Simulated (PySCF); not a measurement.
**BSi₄N₃H₁₄: NMR shielding calculation**

- system: BSi₄N₃H₁₄
- method: GIAO PBE0/pcSseg-1 NMR shielding, non-relativistic, gas phase (PySCF 2.14.0)

The geometry comes from this level: PBE0-D3(BJ)/def2-SVP. Figures and captions count atoms from 1; the log counts them from 0 in places.

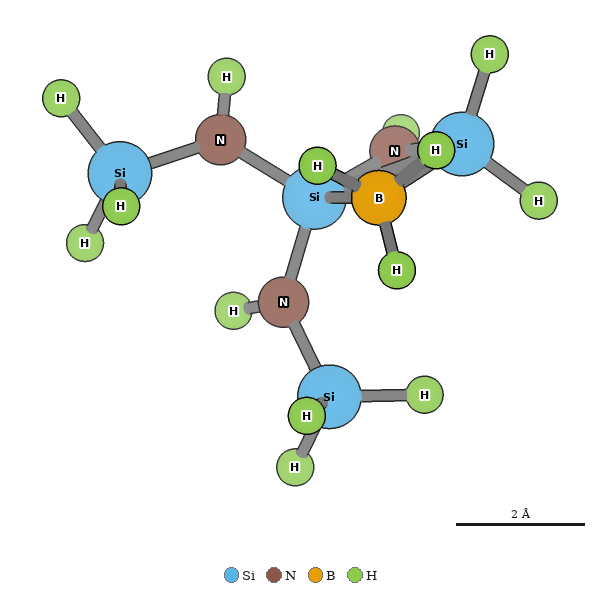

Figure 1. The structure as given in the input (ball-and-stick view, seen on its broad side). Bond lengths as drawn: B–H 1.21 to 1.25 Å, B–Si 2.07 to 2.08 Å, H–N 1.01 to 1.02 Å, H–Si 1.49 to 1.50 Å, N–Si 1.73 to 1.75 Å and Si–Si 2.49 Å.

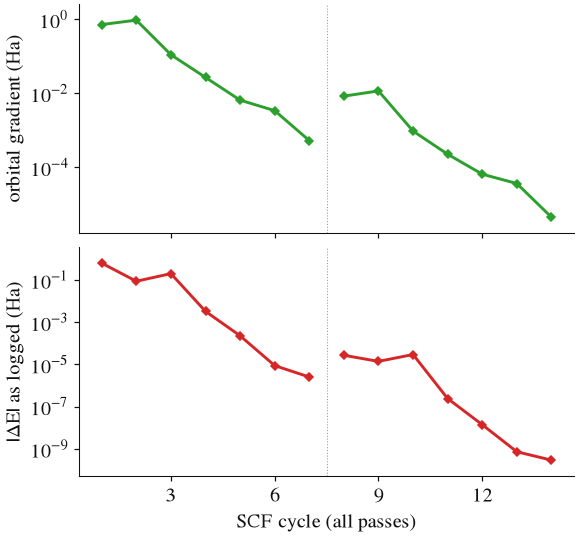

Figure 2. Convergence of the self-consistent field: orbital gradient and size of the energy change against the SCF cycle. The dotted line marks the change from a coarse to the final integration grid. The first 7 cycles use a coarse grid, the final grid takes over at cycle 8, and the field converges after 14 cycles in all.

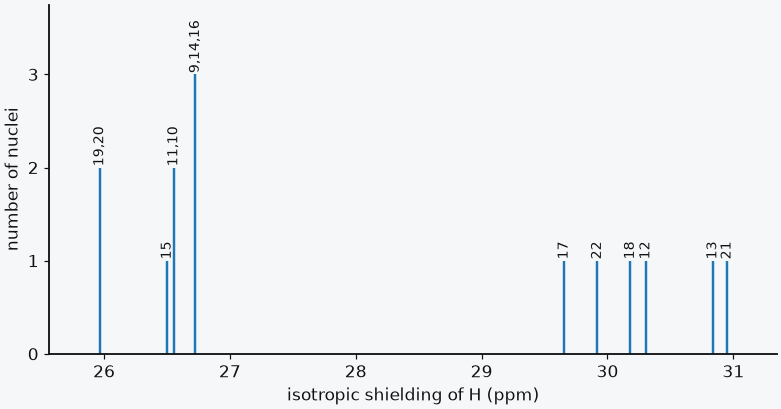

Figure 3. Isotropic shieldings of the hydrogen nuclei in this fixed geometry, labelled by atom number; shielding grows to the right, so chemical shift grows to the left. The least shielded is H19 (26.0 ppm), the most shielded H21 (30.9 ppm).

The input that produced these results follows, with the program's output.

Input:
```
{"job": {"kind": "nmr", "xc": "PBE0", "basis": "pcSseg-1"}, "charge": 0, "multiplicity": 1}
Si    -1.670344    -1.260274    -1.780563
N     -0.404642    -1.309902    -0.572544
Si     0.075045    -0.117428     0.578720
N      1.752254    -0.432856     0.847613
Si     2.892744    -0.998040    -0.348088
N     -0.767179     0.100735     2.075099
Si    -1.355326     1.661777     1.579528
B     -0.464008     1.692794    -0.291536
H     -1.936818    -2.680682    -2.166289
H     -1.286832    -0.505450    -3.010276
H     -2.922525    -0.663322    -1.228407
H      0.074849    -2.203998    -0.494252
H      2.144016    -0.077373     1.714130
H      2.640594    -2.426656    -0.718563
H      2.847152    -0.192475    -1.605886
H      4.256557    -0.900250     0.253095
H     -0.863561    -0.444524     2.924049
H     -0.756852     2.800148     0.209606
H     -0.947521     2.750290     2.519734
H     -2.820003     1.770020     1.322932
H     -1.235476     1.500318    -1.205330
H      0.693243     1.921670    -0.588632
```

The first line tells a small driver script what to run in PySCF; the rest is the geometry in Å.

Command:
```bash
OMP_NUM_THREADS=1 python <driver script> task.json out
```

Log:
```
coarse grid: 19448 points
cycle   1  E = -1354.6708024988  dE =  6.310e-01  |g| = 7.273e-01  |ddm| = 4.312e+00
cycle   2  E = -1354.5829973485  dE =  8.781e-02  |g| = 9.565e-01  |ddm| = 1.639e+00
cycle   3  E = -1354.7845448806  dE = -2.015e-01  |g| = 1.110e-01  |ddm| = 1.103e+00
cycle   4  E = -1354.7878327175  dE = -3.288e-03  |g| = 2.709e-02  |ddm| = 1.895e-01
cycle   5  E = -1354.7880622379  dE = -2.295e-04  |g| = 6.587e-03  |ddm| = 4.252e-02
cycle   6  E = -1354.7880710821  dE = -8.844e-06  |g| = 3.421e-03  |ddm| = 9.980e-03
cycle   7  E = -1354.7880736351  dE = -2.553e-06  |g| = 5.315e-04  |ddm| = 3.511e-03
final grid: 167096 points
cycle   8  E = -1354.8240717085  dE = -2.730e-05  |g| = 8.424e-03  |ddm| = 2.912e-02
cycle   9  E = -1354.8240576854  dE =  1.402e-05  |g| = 1.169e-02  |ddm| = 1.883e-02
cycle  10  E = -1354.8240873201  dE = -2.963e-05  |g| = 9.586e-04  |ddm| = 1.151e-02
cycle  11  E = -1354.8240875637  dE = -2.436e-07  |g| = 2.269e-04  |ddm| = 1.363e-03
cycle  12  E = -1354.8240875777  dE = -1.408e-08  |g| = 6.554e-05  |ddm| = 3.068e-04
cycle  13  E = -1354.8240875785  dE = -7.344e-10  |g| = 3.661e-05  |ddm| = 9.478e-05
cycle  14  E = -1354.8240875788  dE = -2.942e-10  |g| = 4.516e-06  |ddm| = 3.789e-05
converged SCF energy = -1354.8240875788

GIAO shielding tensors (ppm)
atom      isotropic    diamagn.    paramagn.     s11        s22        s33       span
  0 Si     406.820     879.341    -472.521    366.429    393.608    460.422     93.993
  1 N      228.234     328.763    -100.528    203.481    210.196    271.026     67.545
  2 Si     397.587     883.831    -486.243    349.393    359.782    483.587    134.193
  3 N      231.442     327.692     -96.250    205.831    212.310    276.184     70.353
  4 Si     409.525     879.405    -469.880    368.171    393.323    467.081     98.909
  5 N      197.192     329.917    -132.725    153.092    185.526    252.958     99.866
  6 Si     401.803     879.046    -477.243    378.642    405.308    421.458     42.816
  7 B      162.346     202.677     -40.331    152.783    159.658    174.598     21.815
  8 H       26.696      28.078      -1.382     23.182     24.634     32.271      9.089
  9 H       26.553      29.507      -2.954     22.911     24.810     31.939      9.028
 10 H       26.553      29.543      -2.990     22.876     25.457     31.326      8.450
 11 H       30.304      34.571      -4.267     21.953     28.597     40.362     18.409
 12 H       30.836      32.879      -2.043     22.290     28.495     41.724     19.433
 13 H       26.730      29.337      -2.607     22.803     25.399     31.986      9.183
 14 H       26.501      29.650      -3.149     22.915     25.454     31.135      8.220
 15 H       26.750      27.722      -0.972     23.296     24.541     32.415      9.119
 16 H       29.655      32.787      -3.133     22.543     24.192     42.229     19.687
 17 H       30.181      27.387       2.794     26.680     29.034     34.829      8.149
 18 H       25.961      28.327      -2.366     22.228     23.529     32.127      9.899
 19 H       25.968      28.618      -2.649     22.854     23.220     31.830      8.976
 20 H       30.949      33.766      -2.817     26.488     30.002     36.357      9.869
 21 H       29.919      32.598      -2.679     25.833     29.953     33.971      8.138
```

Results in brief:

- outcome: converged
- total energy: −1354.824088 hartree
- HOMO: −7.54 eV
- LUMO: −0.09 eV
- dipole moment: 2.92 D
- isotropic shielding, Si: 397.6 to 409.5 ppm
- isotropic shielding, N: 197.2 to 231.4 ppm
- isotropic shielding, B: 162.3 ppm
- isotropic shielding, H: 26.0 to 30.9 ppm
- hardware: 1 CPU thread, shared host
- wall time: 71 s
- peak memory: 1.4 GiB

Hardware: one thread of Intel Xeon Platinum 8488C. The machine was shared with other jobs.
